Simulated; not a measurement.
# BRh: a trial structure relaxed, part 2 of 4

Where does BRh go from the start given, zinc blende type (F-43m, No. 216)?

DFT PBE, scalar-relativistic, plane waves, PAW. Earlier steps stand in the parts before.

### 3 Rough relaxation on the coarse mesh

Contents of input.yaml:

```yaml
crystal:
  lattice:
    - [0.0, 2.2035036156, 2.2035036156]
    - [2.2035036156, 0.0, 2.2035036156]
    - [2.2035036156, 2.2035036156, 0.0]
  atoms:
    - { symbol: B, position: [0.0, 0.0, 0.0] }
    - { symbol: Rh, position: [0.75, 0.75, 0.75] }
basis:
  ecutwfc: 420
kpoints:
  mp_grid: { grid: [6, 6, 6] }
hamiltonian:
  xc: pbe
scf:
  occupations: { method: gaussian, width: 0.1 }
  lower_state_search: "off"
output:
  forces: true
  stress: true
  eigenvalues: true
relax:
  adjacent_minimum: "off"
  f_tol: 0.04
  max_steps: 70
  cell: { stress_tol: 0.4 }
```

Command:

```sh
$ dft run input.yaml --threads 1 --pin off --max-ram 2560MiB --backend cpu --events-out ev --progress --plain --runs-dir out
```

The program printed:

```text
Warning: RAYON_NUM_THREADS=1 ignored (pool sized by the plan → 1); use --threads N
Engine: dft, aarch64-unknown-linux-gnu
Pseudopotentials: kind: paw
Pseudopotential: B, paw, valence charge 3, recommended cutoff 420 eV (normal), B.paw
Pseudopotential: Rh, paw, valence charge 17, recommended cutoff 420 eV (normal), Rh.paw
Functional definition: PBE
  parameter kappa = 0.804
  parameter beta = 0.06672455060314922
  exchange = pbe_x(kappa = kappa, mu = beta*pi^2/3)
  correlation = pbe_c(beta = beta)
Crystal: 2 atoms, lattice volume = 21.398 Å³
Basis set: ecut = 420 eV, 411 PW (Γ), exchange–correlation on 48×48×48 points (8 copies of the dense FFT grid, shifted against one another)
Bands: 14, of which v1, the nominal top of the filled ones, is band 10 counted from 1 (9 counted from 0)
Symmetry: 24 space group operations
Space group: F-43m (ITA 216), of the structure as read, at distance tolerance 2.8e-5 Å
k-points: 16 of 216 (time reversal used)
Non-local potential: B, projectors of the file, l = 0: 2, l = 1: 2, l = 2: 1
Non-local potential: Rh, projectors of the file, l = 0: 3, l = 1: 2, l = 2: 2, l = 3: 1
PAW form: soft (Blöchl's): semilocal exchange-correlation on the pseudo side does not see the compensation charge
PAW one-centre angular grid: B, 110 points (default); XC on 64 Gauss nodes
PAW one-centre angular grid: Rh, 590 points (default); XC on 64 Gauss nodes
Initial density: superposition of atomic densities (neutral atoms: chi_scale 0, normalization atom), corrected by the library's trained network
Initial wavefunctions: pseudopotential atomic-orbital guess
Functional: x = pbe(κ = 0.804, μ = 0.2195149727645171), c = pbe(β = 0.06672455060314922)
SCF iter   1: F=—  HF=-6558.298726 eV  |F-HF|=—  |Δ(HF+E_count)|=         —  Δρ=1.11e-2  dr2=3.10e-2  ethr=1.77e-3  ⟨swp⟩=5.0  Hψ=1124  notcnv=0
preconditioner: auto → none  [insulator: Δε(μ)=1.192 eV  Ē_g=10.857 eV  σ=0.100 eV  W_gap=1.00  n_scr=8 (ndim 8)  ℏωp=27.8 eV  f_vac=0.000  D(μ)=0.00/eV (n_scr^D=0)  ε∞_Penn≈7.6]
SCF iter   2: F=—  HF=-6558.292010 eV  |F-HF|=—  |Δ(HF+E_count)|=   6.72e-3  Δρ=4.61e-3  dr2=5.16e-3  ethr=1.55e-4  ⟨swp⟩=1.0  Hψ=352  notcnv=0
SCF iter   3: F=—  HF=-6558.290411 eV  |F-HF|=—  |Δ(HF+E_count)|=   1.60e-3  Δρ=4.41e-4  dr2=2.49e-5  ethr=2.58e-5  ⟨swp⟩=2.0  Hψ=285  notcnv=0
SCF iter   4: F=—  HF=-6558.290413 eV  |F-HF|=—  |Δ(HF+E_count)|=   1.98e-6  Δρ=1.04e-4  dr2=7.34e-7  ethr=1.25e-7  ⟨swp⟩=2.5  Hψ=340  notcnv=0
iter 5 did not close the SCF: its close was put off for the readings that it lacked (scf_convergence_deferred on its scf_iter line)
SCF iter   5: F=-6558.290414 eV  HF=-6558.290414 eV  |F-HF|=8.46e-11  |Δ(HF+E_count)|=   6.28e-7  Δρ=1.65e-5  dr2=2.12e-8  ethr=3.67e-9  ⟨swp⟩=2.3  Hψ=383  notcnv=0
SCF iter   6: F=-6558.290414 eV  HF=-6558.290414 eV  |F-HF|=2.51e-10  |Δ(HF+E_count)|=   7.58e-9  Δρ=2.20e-6  dr2=2.97e-10  ethr=1.06e-10  ⟨swp⟩=2.1  Hψ=734  notcnv=0
SCF 1 converged in 6 iterations: F = -6558.290414 eV  dr2 = 2.97e-10
relax step   1: F+E_penalty+E_count = -6558.29041360 eV  Δ(F+E_penalty+E_count) = +0.000e0 eV  max|allowed force component| = 4.256e-16 eV/Å  Δτ_max = 0.0000 Å  P = +44.948 GPa  Ω = 21.398 Å³  (6 SCF iters, dr2 threshold 1.00e-7 eV, accepted)
Crystal: 2 atoms, lattice volume = 24.014 Å³
Basis set: ecut = 420 eV, 459 PW (Γ), exchange–correlation on 48×48×48 points (8 copies of the dense FFT grid, shifted against one another)
Initial density: handed on by an earlier stage of this run
Initial wavefunctions: those handed on with the density
iter 1 solved again at ethr=1.24e-3 eV; its pass at ethr=3.10e-3 eV (dr2=2.49e-1 eV) is discarded
SCF iter   1: F=—  HF=-6558.776062 eV  |F-HF|=—  |Δ(HF+E_count)|=         —  Δρ=2.80e-2  dr2=2.51e-1  ethr=1.24e-3  ⟨swp⟩=1.0  Hψ=1409  notcnv=0
preconditioner: auto → none  [insulator: Δε(μ)=0.658 eV  Ē_g=9.959 eV  σ=0.100 eV  W_gap=1.00  n_scr=8 (ndim 8)  ℏωp=26.2 eV  f_vac=0.000  D(μ)=0.00/eV (n_scr^D=0)  ε∞_Penn≈7.9]
SCF iter   2: F=—  HF=-6558.725764 eV  |F-HF|=—  |Δ(HF+E_count)|=   5.03e-2  Δρ=1.11e-2  dr2=3.78e-2  ethr=1.24e-3  ⟨swp⟩=2.0  Hψ=287  notcnv=0
SCF iter   3: F=—  HF=-6558.716660 eV  |F-HF|=—  |Δ(HF+E_count)|=   9.10e-3  Δρ=1.22e-3  dr2=2.74e-4  ethr=1.89e-4  ⟨swp⟩=2.3  Hψ=341  notcnv=0
SCF iter   4: F=—  HF=-6558.716672 eV  |F-HF|=—  |Δ(HF+E_count)|=   1.19e-5  Δρ=3.30e-4  dr2=8.91e-6  ethr=1.37e-6  ⟨swp⟩=1.9  Hψ=375  notcnv=0
SCF iter   5: F=—  HF=-6558.716677 eV  |F-HF|=—  |Δ(HF+E_count)|=   5.68e-6  Δρ=3.38e-5  dr2=1.35e-7  ethr=4.45e-8  ⟨swp⟩=2.8  Hψ=395  notcnv=0
SCF iter   6: F=-6558.716678 eV  HF=-6558.716678 eV  |F-HF|=4.17e-10  |Δ(HF+E_count)|=   8.82e-8  Δρ=3.71e-6  dr2=1.88e-9  ethr=6.73e-10  ⟨swp⟩=2.2  Hψ=772  notcnv=0
SCF 2 converged in 6 iterations: F = -6558.716678 eV  dr2 = 1.88e-9
relax step   2: F+E_penalty+E_count = -6558.71667752 eV  Δ(F+E_penalty+E_count) = -4.263e-1 eV  max|allowed force component| = 2.822e-16 eV/Å  Δτ_max = 0.0000 Å  P = +10.799 GPa  Ω = 24.014 Å³  energy of the carried Pulay correction = -3.243e-3 eV  (6 SCF iters, dr2 threshold 2.00e-7 eV, accepted)
Crystal: 2 atoms, lattice volume = 24.979 Å³
Basis set: ecut = 420 eV, 531 PW (Γ), exchange–correlation on 48×48×48 points (8 copies of the dense FFT grid, shifted against one another)
iter 1 solved again at ethr=1.34e-4 eV; its pass at ethr=3.10e-3 eV (dr2=2.69e-2 eV) is discarded
SCF iter   1: F=—  HF=-6558.760665 eV  |F-HF|=—  |Δ(HF+E_count)|=         —  Δρ=9.41e-3  dr2=3.00e-2  ethr=1.34e-4  ⟨swp⟩=1.0  Hψ=1380  notcnv=0
preconditioner: auto → none  [insulator: Δε(μ)=0.642 eV  Ē_g=9.576 eV  σ=0.100 eV  W_gap=1.00  n_scr=8 (ndim 8)  ℏωp=25.7 eV  f_vac=0.000  D(μ)=0.00/eV (n_scr^D=0)  ε∞_Penn≈8.2]
SCF iter   2: F=—  HF=-6558.755014 eV  |F-HF|=—  |Δ(HF+E_count)|=   5.65e-3  Δρ=3.74e-3  dr2=4.65e-3  ethr=1.34e-4  ⟨swp⟩=1.0  Hψ=224  notcnv=0
SCF iter   3: F=—  HF=-6558.753961 eV  |F-HF|=—  |Δ(HF+E_count)|=   1.05e-3  Δρ=4.01e-4  dr2=3.30e-5  ethr=2.33e-5  ⟨swp⟩=2.1  Hψ=276  notcnv=0
SCF iter   4: F=—  HF=-6558.753960 eV  |F-HF|=—  |Δ(HF+E_count)|=   1.80e-6  Δρ=9.92e-5  dr2=8.59e-7  ethr=1.65e-7  ⟨swp⟩=2.2  Hψ=313  notcnv=0
iter 5 did not close the SCF: its close was put off for the readings that it lacked (scf_convergence_deferred on its scf_iter line)
SCF iter   5: F=-6558.753960 eV  HF=-6558.753960 eV  |F-HF|=4.69e-10  |Δ(HF+E_count)|=   7.91e-7  Δρ=1.20e-5  dr2=1.75e-8  ethr=4.30e-9  ⟨swp⟩=2.8  Hψ=413  notcnv=0
SCF iter   6: F=-6558.753960 eV  HF=-6558.753960 eV  |F-HF|=3.46e-11  |Δ(HF+E_count)|=   8.00e-9  Δρ=1.45e-6  dr2=3.22e-10  ethr=8.77e-11  ⟨swp⟩=1.8  Hψ=676  notcnv=0
SCF 3 converged in 6 iterations: F = -6558.753960 eV  dr2 = 3.22e-10
relax step   3: F+E_penalty+E_count = -6558.75396031 eV  Δ(F+E_penalty+E_count) = -3.728e-2 eV  max|allowed force component| = 2.914e-16 eV/Å  Δτ_max = 0.0000 Å  P = +2.230 GPa  Ω = 24.979 Å³  energy of the carried Pulay correction = -4.347e-3 eV  (6 SCF iters, dr2 threshold 2.00e-7 eV, accepted)
Crystal: 2 atoms, lattice volume = 25.243 Å³
iter 1 solved again at ethr=1.03e-5 eV; its pass at ethr=3.10e-3 eV (dr2=2.06e-3 eV) is discarded
SCF iter   1: F=—  HF=-6558.756083 eV  |F-HF|=—  |Δ(HF+E_count)|=         —  Δρ=2.48e-3  dr2=2.12e-3  ethr=1.03e-5  ⟨swp⟩=1.1  Hψ=1212  notcnv=0
preconditioner: auto → none  [insulator: Δε(μ)=0.651 eV  Ē_g=9.469 eV  σ=0.100 eV  W_gap=1.00  n_scr=8 (ndim 8)  ℏωp=25.6 eV  f_vac=0.000  D(μ)=0.00/eV (n_scr^D=0)  ε∞_Penn≈8.3]
SCF iter   2: F=—  HF=-6558.755692 eV  |F-HF|=—  |Δ(HF+E_count)|=   3.91e-4  Δρ=9.93e-4  dr2=3.35e-4  ethr=1.03e-5  ⟨swp⟩=1.0  Hψ=224  notcnv=0
SCF iter   3: F=—  HF=-6558.755618 eV  |F-HF|=—  |Δ(HF+E_count)|=   7.47e-5  Δρ=1.05e-4  dr2=2.40e-6  ethr=1.67e-6  ⟨swp⟩=1.9  Hψ=272  notcnv=0
SCF iter   4: F=—  HF=-6558.755621 eV  |F-HF|=—  |Δ(HF+E_count)|=   3.72e-6  Δρ=2.39e-5  dr2=5.14e-8  ethr=1.20e-8  ⟨swp⟩=2.1  Hψ=305  notcnv=0
iter 5 did not close the SCF: its close was put off for the readings that it lacked (scf_convergence_deferred on its scf_iter line)
SCF iter   5: F=-6558.755621 eV  HF=-6558.755621 eV  |F-HF|=1.77e-10  |Δ(HF+E_count)|=   5.00e-8  Δρ=3.27e-6  dr2=8.18e-10  ethr=2.57e-10  ⟨swp⟩=2.7  Hψ=411  notcnv=0
SCF iter   6: F=-6558.755621 eV  HF=-6558.755621 eV  |F-HF|=1.82e-12  |Δ(HF+E_count)|=  4.09e-10  Δρ=4.71e-7  dr2=2.58e-11  ethr=4.09e-12  ⟨swp⟩=1.2  Hψ=668  notcnv=0
SCF 4 converged in 6 iterations: F = -6558.755621 eV  dr2 = 2.58e-11
relax step   4: F+E_penalty+E_count = -6558.75562149 eV  Δ(F+E_penalty+E_count) = -1.661e-3 eV  max|allowed force component| = 3.053e-16 eV/Å  Δτ_max = 0.0000 Å  P = +0.163 GPa  Ω = 25.243 Å³  energy of the carried Pulay correction = -4.641e-3 eV  (6 SCF iters, dr2 threshold 2.00e-7 eV, accepted)
Initial wavefunctions: pseudopotential atomic-orbital guess (no wavefunctions were taken with the density)
iter 1 solved again at ethr=1.98e-7 eV; its pass at ethr=3.10e-3 eV (dr2=3.96e-5 eV) is discarded
SCF iter   1: F=—  HF=-6558.759853 eV  |F-HF|=—  |Δ(HF+E_count)|=         —  Δρ=1.70e-3  dr2=2.20e-5  ethr=1.98e-7  ⟨swp⟩=3.0  Hψ=1730  notcnv=0
preconditioner: auto → none  [insulator: Δε(μ)=0.665 eV  Ē_g=9.461 eV  σ=0.100 eV  W_gap=1.00  n_scr=8 (ndim 8)  ℏωp=25.6 eV  f_vac=0.000  D(μ)=0.00/eV (n_scr^D=0)  ε∞_Penn≈8.3]
SCF iter   2: F=—  HF=-6558.762435 eV  |F-HF|=—  |Δ(HF+E_count)|=   2.58e-3  Δρ=8.50e-4  dr2=5.51e-6  ethr=1.10e-7  ⟨swp⟩=2.0  Hψ=275  notcnv=0
SCF iter   3: F=—  HF=-6558.763270 eV  |F-HF|=—  |Δ(HF+E_count)|=   8.36e-4  Δρ=7.00e-5  dr2=3.13e-7  ethr=2.76e-8  ⟨swp⟩=2.3  Hψ=306  notcnv=0
SCF iter   4: F=—  HF=-6558.763277 eV  |F-HF|=—  |Δ(HF+E_count)|=   6.92e-6  Δρ=6.75e-6  dr2=2.84e-9  ethr=1.57e-9  ⟨swp⟩=2.6  Hψ=344  notcnv=0
iter 5 did not close the SCF: its close was put off for the readings that it lacked (scf_convergence_deferred on its scf_iter line)
SCF iter   5: F=-6558.763277 eV  HF=-6558.763277 eV  |F-HF|=2.27e-11  |Δ(HF+E_count)|=   3.18e-8  Δρ=1.28e-6  dr2=2.31e-10  ethr=1.42e-11  ⟨swp⟩=2.8  Hψ=346  notcnv=0
SCF iter   6: F=-6558.763277 eV  HF=-6558.763277 eV  |F-HF|=1.82e-12  |Δ(HF+E_count)|=  1.21e-10  Δρ=5.32e-8  dr2=7.69e-13  ethr=1.16e-12  ⟨swp⟩=2.0  Hψ=717  notcnv=0
SCF 5 converged in 6 iterations: F = -6558.763277 eV  dr2 = 7.69e-13
relax step   5: F+E_penalty+E_count = -6558.76327738 eV  Δ(F+E_penalty+E_count) = -7.656e-3 eV  max|allowed force component| = 2.683e-16 eV/Å  Δτ_max = 0.0000 Å  P = +0.492 GPa  Ω = 25.243 Å³  stress off target by 4.92e-1 GPa  SCF on the basis re-selected at this cell (its energy is not comparable with the rows above)  (6 SCF iters)
basis re-selected at this cell: Δ(F+E_penalty+E_count) = -7.656e-3 eV, ΔP = +0.329 GPa vs the last step (what re-selecting the basis moved, of the pressure what is left beyond the Pulay correction that the steps carried, after the strain that the cell walked since its last selection, with what the two solves' SCF thresholds leave and, on support functions, any second-order correction that the steps lacked; it is no measure of the basis error at this ecutwfc). This SCF's stress stands 4.92e-1 GPa from its target on what of the cell is left free (relax.cell.stress_tol is 4.00e-1 GPa) and its largest allowed force component is 2.68e-16 eV/Å (relax.f_tol is 4.00e-2 eV/Å): not within both, so this SCF does not close the relaxation
Crystal: 2 atoms, lattice volume = 25.307 Å³
iter 1 solved again at ethr=6.03e-7 eV; its pass at ethr=3.10e-3 eV (dr2=1.21e-4 eV) is discarded
SCF iter   1: F=—  HF=-6558.763340 eV  |F-HF|=—  |Δ(HF+E_count)|=         —  Δρ=5.93e-4  dr2=1.22e-4  ethr=6.03e-7  ⟨swp⟩=1.2  Hψ=1178  notcnv=0
preconditioner: auto → none  [insulator: Δε(μ)=0.656 eV  Ē_g=9.443 eV  σ=0.100 eV  W_gap=1.00  n_scr=8 (ndim 8)  ℏωp=25.6 eV  f_vac=0.000  D(μ)=0.00/eV (n_scr^D=0)  ε∞_Penn≈8.3]
SCF iter   2: F=—  HF=-6558.763317 eV  |F-HF|=—  |Δ(HF+E_count)|=   2.25e-5  Δρ=2.35e-4  dr2=1.89e-5  ethr=6.03e-7  ⟨swp⟩=1.0  Hψ=224  notcnv=0
iter 3 did not close the SCF: its close was put off for the readings that it lacked (scf_convergence_deferred on its scf_iter line)
SCF iter   3: F=-6558.763313 eV  HF=-6558.763313 eV  |F-HF|=7.46e-8  |Δ(HF+E_count)|=   4.24e-6  Δρ=2.60e-5  dr2=1.51e-7  ethr=9.43e-8  ⟨swp⟩=1.9  Hψ=277  notcnv=0
iter 4 did not close the SCF: its close was put off for the readings that it lacked (scf_convergence_deferred on its scf_iter line)
SCF iter   4: F=-6558.763313 eV  HF=-6558.763313 eV  |F-HF|=2.45e-9  |Δ(HF+E_count)|=   7.72e-9  Δρ=5.69e-6  dr2=2.88e-9  ethr=7.55e-10  ⟨swp⟩=2.1  Hψ=308  notcnv=0
iter 5 did not close the SCF: its close was put off for the readings that it lacked (scf_convergence_deferred on its scf_iter line)
SCF iter   5: F=-6558.763313 eV  HF=-6558.763313 eV  |F-HF|=1.27e-11  |Δ(HF+E_count)|=   2.83e-9  Δρ=7.87e-7  dr2=4.44e-11  ethr=1.44e-11  ⟨swp⟩=2.5  Hψ=393  notcnv=0
SCF iter   6: F=-6558.763313 eV  HF=-6558.763313 eV  |F-HF|=0.00e0  |Δ(HF+E_count)|=  2.55e-11  Δρ=1.27e-7  dr2=1.77e-12  ethr=1.00e-12  ⟨swp⟩=1.0  Hψ=602  notcnv=0
SCF 6 converged in 6 iterations: F = -6558.763313 eV  dr2 = 1.77e-12
relax step   6: F+E_penalty+E_count = -6558.76331297 eV  Δ(F+E_penalty+E_count) = -3.559e-5 eV  max|allowed force component| = 3.007e-16 eV/Å  Δτ_max = 0.0000 Å  P = +0.022 GPa  Ω = 25.307 Å³  energy of the carried Pulay correction = -6.617e-5 eV  (6 SCF iters, dr2 threshold 2.00e-7 eV, accepted)
iter 1 solved again at ethr=1.20e-7 eV; its pass at ethr=3.10e-3 eV (dr2=2.40e-5 eV) is discarded
SCF iter   1: F=—  HF=-6558.763401 eV  |F-HF|=—  |Δ(HF+E_count)|=         —  Δρ=1.20e-5  dr2=6.33e-9  ethr=1.20e-7  ⟨swp⟩=3.0  Hψ=1733  notcnv=0
eigensolver tolerance schedule: the retry pair's looser diagonalisation over-reported the residual by 3799.14 of it (diagonalisation noise at 0.17 of the residual, at the tolerance the schedule requests for it); recorded, not acted on — ethr = c·dr2/N_el stays at c = 1.0e-1
preconditioner: auto → none  [insulator: Δε(μ)=0.659 eV  Ē_g=9.441 eV  σ=0.100 eV  W_gap=1.00  n_scr=8 (ndim 8)  ℏωp=25.6 eV  f_vac=0.000  D(μ)=0.00/eV (n_scr^D=0)  ε∞_Penn≈8.3]
SCF iter   2: F=—  HF=-6558.763402 eV  |F-HF|=—  |Δ(HF+E_count)|=   1.14e-6  Δρ=5.03e-6  dr2=8.37e-10  ethr=3.16e-11  ⟨swp⟩=2.1  Hψ=385  notcnv=0
iter 3 did not close the SCF: its close was put off for the readings that it lacked (scf_convergence_deferred on its scf_iter line)
SCF iter   3: F=-6558.763402 eV  HF=-6558.763402 eV  |F-HF|=2.12e-10  |Δ(HF+E_count)|=   2.40e-9  Δρ=1.31e-6  dr2=5.18e-11  ethr=4.18e-12  ⟨swp⟩=2.1  Hψ=342  notcnv=0
iter 4 did not close the SCF: its close was put off for the readings that it lacked (scf_convergence_deferred on its scf_iter line)
SCF iter   4: F=-6558.763402 eV  HF=-6558.763402 eV  |F-HF|=1.82e-12  |Δ(HF+E_count)|=  2.21e-10  Δρ=1.33e-7  dr2=1.11e-12  ethr=1.00e-12  ⟨swp⟩=2.0  Hψ=372  notcnv=0
iter 5 did not close the SCF: its close was put off for the readings that it lacked (scf_convergence_deferred on its scf_iter line)
SCF iter   5: F=-6558.763402 eV  HF=-6558.763402 eV  |F-HF|=3.64e-12  |Δ(HF+E_count)|=  1.82e-12  Δρ=1.18e-8  dr2=2.16e-14  ethr=1.00e-12  ⟨swp⟩=1.0  Hψ=224  notcnv=0
iter 6 did not close the SCF: its close was put off for the readings that it lacked (scf_convergence_deferred on its scf_iter line)
SCF iter   6: F=-6558.763402 eV  HF=-6558.763402 eV  |F-HF|=9.09e-13  |Δ(HF+E_count)|=  2.73e-12  Δρ=2.43e-9  dr2=1.00e-15  ethr=1.00e-12  ⟨swp⟩=1.0  Hψ=224  notcnv=0
SCF iter   7: F=-6558.763402 eV  HF=-6558.763402 eV  |F-HF|=0.00e0  |Δ(HF+E_count)|=  9.09e-13  Δρ=4.88e-10  dr2=1.97e-17  ethr=1.00e-12  ⟨swp⟩=1.0  Hψ=512  notcnv=0
SCF 7 converged in 7 iterations: F = -6558.763402 eV  dr2 = 1.97e-17
relax step   7: F+E_penalty+E_count = -6558.76340229 eV  Δ(F+E_penalty+E_count) = -8.932e-5 eV  max|allowed force component| = 2.868e-16 eV/Å  Δτ_max = 0.0000 Å  P = +0.019 GPa  Ω = 25.307 Å³  stress off target by 1.90e-2 GPa  SCF on the basis re-selected at this cell (its energy is not comparable with the rows above)  (7 SCF iters)
basis re-selected at this cell: Δ(F+E_penalty+E_count) = -8.932e-5 eV, ΔP = -0.003 GPa vs the last step (what re-selecting the basis moved, of the pressure what is left beyond the Pulay correction that the steps carried, after the strain that the cell walked since its last selection, with what the two solves' SCF thresholds leave and, on support functions, any second-order correction that the steps lacked; it is no measure of the basis error at this ecutwfc). This SCF's stress stands 1.90e-2 GPa from its target on what of the cell is left free (relax.cell.stress_tol is 4.00e-1 GPa) and its largest allowed force component is 2.87e-16 eV/Å (relax.f_tol is 4.00e-2 eV/Å): within both
SCF converged after 7 iterations
Free energy (F): -6558.763402 eV
Harris-Foulkes:  -6558.763402 eV  (|F-HF|=0.00e0)
Internal energy: -6558.763402 eV  (E = F + TS)
E sigma→0 (E₀):  -6558.763402 eV
Entropy (-TS):   -0.000000 eV (-0.000 meV/atom)
Fermi energy:    13.911956 eV
--- Per-component energies (eV) ---
  E_band       = -203.137275
  E_kinetic    = 620.824262
  E_local      = -2181.067509  (includes V_loc(G=0)·N_el)
  E_nonlocal   = 368.314109
  E_hartree    = 789.746109
  E_xc         = -253.173389
  E_vxc        = -315.521000  (∫ρ·V_xc dr)
  E_paw        = -3666.314084  (= ΣΔE_a)
  E_vpaw       = -275.180274  (= ΣTr[D̂ρ^β])
  E_aug_tail   = 0.000917  (compensation charges beyond the density's cutoff)
  E_ewald      = -2237.093819
  E_smearing   = -0.000000  (= −TS)
  E_closure    = 0.000000  (closes the sum)
  Σ components = -6558.763402   (vs F -6558.763402, Δ=0.00e0)
--- Forces (eV/Å), atoms counted from 1 ---
  atom   1  B      0.00000000     0.00000000     0.00000000
  atom   2  Rh     0.00000000    -0.00000000    -0.00000000
  max |Σ_I F_I| component: 1.67e-16 eV/Å
--- Stress (GPa, compression-positive) ---
        0.019012       0.000000       0.000000
        0.000000       0.019012       0.000000
        0.000000       0.000000       0.019012
  P = ⅓ Tr σ = 0.0190 GPa (0.190 kbar)
--- Band table (eV; the first three rows and the last of 16) ---
  k-point 0: bands = ["-64.6407", "-32.5380", "-32.5380", "-32.5380", "4.2323", "9.2388", "9.2388", "9.2388", "12.0200", "12.0200", "22.2778", "22.2778", "22.2778", "22.6628"]
  k-point 1: bands = ["-64.6389", "-32.5616", "-32.5419", "-32.5419", "4.7454", "9.1391", "9.4421", "9.4421", "11.9567", "11.9567", "20.4132", "21.8115", "21.8115", "23.5395"]
  k-point 2: bands = ["-64.6353", "-32.6084", "-32.5497", "-32.5497", "5.8473", "9.3710", "9.7099", "9.7099", "12.1533", "12.1533", "16.6318", "20.5356", "20.5356", "24.0806"]
  k-point 15: bands = ["-64.6312", "-32.6145", "-32.5888", "-32.5767", "7.0839", "8.7835", "10.8096", "11.2904", "12.3168", "13.5744", "14.4462", "15.9215", "17.3136", "25.5256"]
--- Relaxed structure (5 steps of the walk, 5 accepted, 2 SCFs on fresh bases) ---
  F+E_penalty+E_count = -6558.76340229 eV   max|allowed force component| = 2.868e-16 eV/Å   (the final SCF, on the basis selected at the relaxed cell)
  cell:  # Å, volume = 25.3067 Å³
    - [2.1464420553547707e-33, 2.3302476336381184, 2.3302476336381184]
    - [2.3302476336381184, 1.7770174467769212e-33, 2.3302476336381184]
    - [2.3302476336381184, 2.3302476336381184, 3.961660048825072e-33]
  atoms:
    - { symbol: B, position: [5.408065340365318e-34, -5.335229443525381e-34, -6.719111483484182e-34] }
    - { symbol: Rh, position: [0.75, 0.75, 0.75] }
```

Wall time 6.1 s (1 thread of Arm Neoverse V1, shared host); peak memory 0.27 GiB.

Relaxation path:

| step | E - E(step 1) (eV/cell) | largest force component (eV/Å) | pressure (GPa) | volume (Å³) |
| --- | --- | --- | --- | --- |
| 1 | 0.0000 | 0.0000 | 44.95 | 21.40 |
| 2 | -0.4263 | 0.0000 | 10.80 | 24.01 |
| 3 | -0.4635 | 0.0000 | 2.23 | 24.98 |
| 4 | -0.4652 | 0.0000 | 0.16 | 25.24 |
| 5 | -0.4729 | 0.0000 | 0.49 | 25.24 |
| 6 | -0.4729 | 0.0000 | 0.02 | 25.31 |
| 7 | -0.4730 | 0.0000 | 0.02 | 25.31 |

Step 1 is the start. Steps 5, 7 each repeat the geometry before them on a plane-wave basis chosen anew, so the energy can jump there without any move.

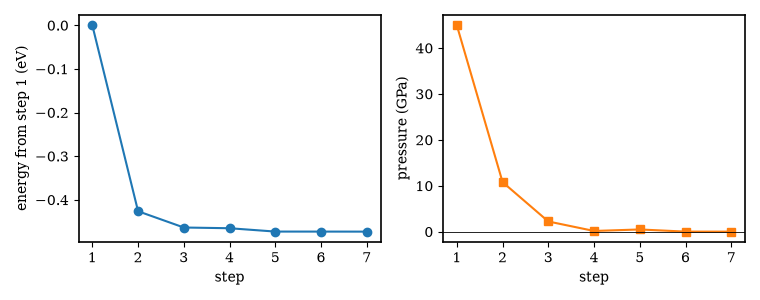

Energy and pressure along the relaxation.

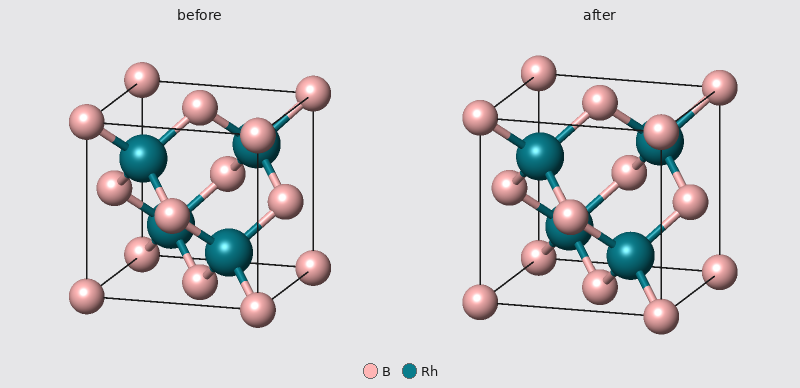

Before and after, at one scale.

Lengths and angles in the start's conventional setting:

|  | before | after | change |
| --- | --- | --- | --- |
| a (Å) | 4.407 | 4.660 | +5.8 % |
| b (Å) | 4.407 | 4.660 | +5.8 % |
| c (Å) | 4.407 | 4.660 | +5.8 % |
| volume (Å³/atom) | 10.70 | 12.65 | +18.3 % |
| shortest distance (Å) | 1.908 | 2.018 | +5.8 % |
| space group (0.01 Å) | F-43m | F-43m | same |

The run keeps the 24 symmetry operations of the start, so it could not have lowered the symmetry.

(Part 2 of 4 ends here.)
